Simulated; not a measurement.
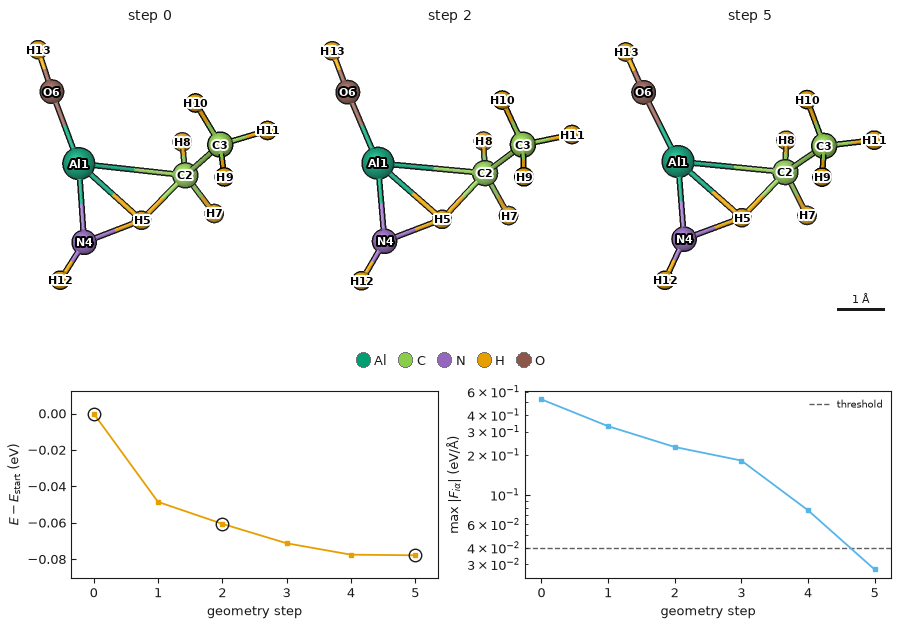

Frames of a constrained relaxation of C₂H₈AlNO, marked on the history of the run. The picture is a ball-and-stick view, seen face on.

The reaction that was planned forms C2–H5 and breaks Al1–C2, N4–H5 (atoms numbered from 1 in input order).

All numbers below come from RKS PBE0-D4/def2-SVP.

Input
```yaml
crystal:
  periodic: [false, false, false]
  atoms:
    - {symbol: Al, position_ang: [-1.161100, -0.965900, 0.060200]}
    - {symbol: C, position_ang: [0.186200, 0.918900, 0.321000]}
    - {symbol: C, position_ang: [1.580200, 0.503900, -0.151400]}
    - {symbol: N, position_ang: [-1.786900, -0.060800, -1.251500]}
    - {symbol: H, position_ang: [-0.806900, 0.658400, -0.633000]}
    - {symbol: O, position_ang: [-0.884600, -2.161000, 1.157500]}
    - {symbol: H, position_ang: [0.056500, 1.987900, 0.127300]}
    - {symbol: H, position_ang: [0.138700, 0.837500, 1.411900]}
    - {symbol: H, position_ang: [1.659200, 0.580300, -1.233800]}
    - {symbol: H, position_ang: [1.795100, -0.530100, 0.123400]}
    - {symbol: H, position_ang: [2.353100, 1.138400, 0.288300]}
    - {symbol: H, position_ang: [-2.432100, -0.082200, -2.027100]}
    - {symbol: H, position_ang: [-0.697500, -2.825300, 1.807300]}
basis:
  gaussian: {orbitals: def2-SVP}
hamiltonian: {xc: pbe0, dispersion: d4}
relax: {f_tol: 0.04, max_steps: 150, escape_saddle: false, constraints: [{distance: [1, 4]}, {distance: [0, 1]}, {distance: [3, 4]}]}
```

Run as
```bash
dft run in.yaml --threads 8 --pin off --events-out ev --progress --plain --max-ram 19148MiB
```

**What happens along the run?**

Over 5 geometry steps the energy falls by 0.078 eV. Largest force component left free by the constraints: 0.53 eV/Å at the start, 0.027 eV/Å at the end. The atom that moves furthest after the best rigid fit is H13 (0.27 Å). Largest moves by element: H 0.27 Å, O 0.18 Å, C 0.09 Å, N 0.07 Å, Al 0.06 Å. Near-neighbour distances that change, for instance: Al1–N4 1.712 → 1.698 Å, C2–H7 1.094 → 1.107 Å, C3–H10 1.091 → 1.102 Å, Al1–O6 1.646 → 1.654 Å. Among the angles between lasting bonds that change: Al1–C2–H7 134.6° → 123.5°, H5–C2–H7 88.7° → 78.5°, Al1–N4–H12 144.2° → 151.3°. Cost: 14 s on 8 threads of Oxide Virtual Turin-like (shared host). From step 0 to 2: H10 moves most (0.16 Å), energy −0.061 eV. From step 2 to 5: H13 moves most (0.14 Å), energy −0.017 eV.

```csv
step,"E − E(0), eV","largest force component, eV/Å"
0,0.0000,0.5257
1,-0.0485,0.3300
2,-0.0606,0.2299
3,-0.0712,0.1817
4,-0.0775,0.0767
5,-0.0778,0.0274
```
